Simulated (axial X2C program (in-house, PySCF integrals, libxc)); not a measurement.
## Relativistic diatomic calculation for NbP⁺

- system: NbP⁺, single determinant with Ω = 5/2 (not the lowest found).
- method: PBE0, two-component X2C with atomic mean-field Coulomb and Gaunt terms, Nb dyall-cv3z, P dyall-v3z (cores contracted) (axial X2C program (in-house, PySCF integrals, libxc))

Input file:
```
{"zs": [41, 15], "q": 1, "bas": ["dyall-cv3z", "dyall-v3z"], "levels": ["PBE0", "HF", "PBE50"], "cc": true, "r0": 2.27, "thr": -1.0, "nmax": 90, "npts": 10, "nst": 2, "ntry": 6}
```

The line is the task of a batch: nuclear charges, charge, bases, the levels to run, a first guess of the distance and further settings. This report covers PBE0 with spin-orbit coupling. The log is that of the reference distance 2.114 Å, started from orbitals converged before.

Hardware: 1 thread of Intel Xeon (Sapphire Rapids), 288 GiB of memory available, shared host.

Launched within a batch (the task file carries these settings):
```bash
python <driver script> task.json out
```

Log:
```
two-component X2C + atomic mean field  PBE0
basis functions 200  fitting functions 994  grid points 5078
iter        total energy     max residual
   1      -4159.367696228     7.14e-06
   2      -4159.367696232     4.54e-06
   3      -4159.367696233     5.71e-06
converged
one-electron -6034.36889893  Coulomb 1865.40954034  exact exchange -35.04891229  xc functional -107.51526975  nuclear repulsion 153.94701264  atomic mean-field constant -1.79116824
```

The points of the curve:

| R (Å) | E (hartree) | dipole (D; origin at the first atom, positive when the second is positive) | highest filled (eV) | lowest empty (eV) |
| --- | --- | --- | --- | --- |
| 1.987 | −4159.360865 | −1.44 | −11.74 | −8.86 |
| 2.051 | −4159.366698 | −1.52 | −11.82 | −8.89 |
| 2.114 | −4159.367696 | −1.55 | −11.90 | −8.95 |
| 2.188 | −4159.364717 | −1.53 | −11.99 | −9.03 |
| 2.262 | −4159.359215 | −1.46 | −12.00 | −9.09 |

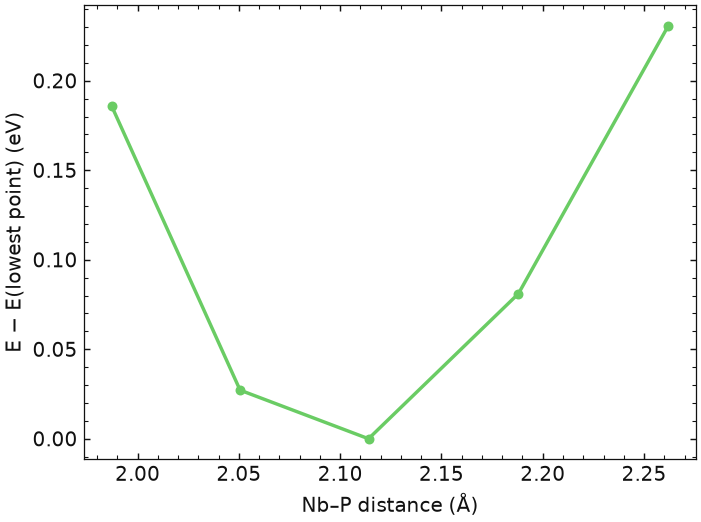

Energy at 5 bond lengths, for one set of occupations held fixed; the line joins the points. A polynomial of degree 3 through 5 points gives rₑ = 2.097 Å, ωₑ = 536.4 cm⁻¹ and Bₑ = 0.1650 cm⁻¹. The minimum lies 3.10 eV below Nb⁺ + P, each computed as one determinant at the same level.

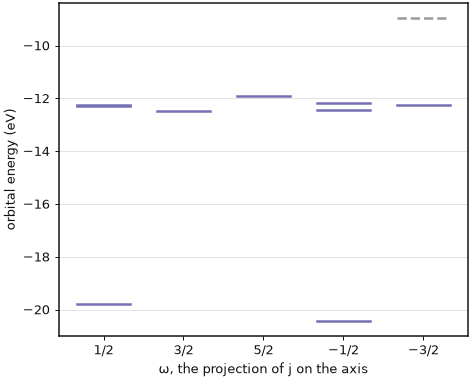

Orbital energies near the frontier at 2.11 Å, filled (solid) and empty (dashed). The highest filled spinor (5/2; 99 % Nb d) lies at −11.90 eV, the lowest empty one (−3/2; 99 % Nb d) at −8.95 eV.

Results in brief:

| quantity | value |
| --- | --- |
| outcome | converged |
| bond length rₑ | 2.097 Å |
| ωₑ | 536.4 cm⁻¹ |
| energy at the minimum | −4159.36780 hartree |
| depth below the fragments | 3.10 eV |
| wall time | 7.6 s |

Notes:

Caveats: 5 of the 10 points asked for were kept.
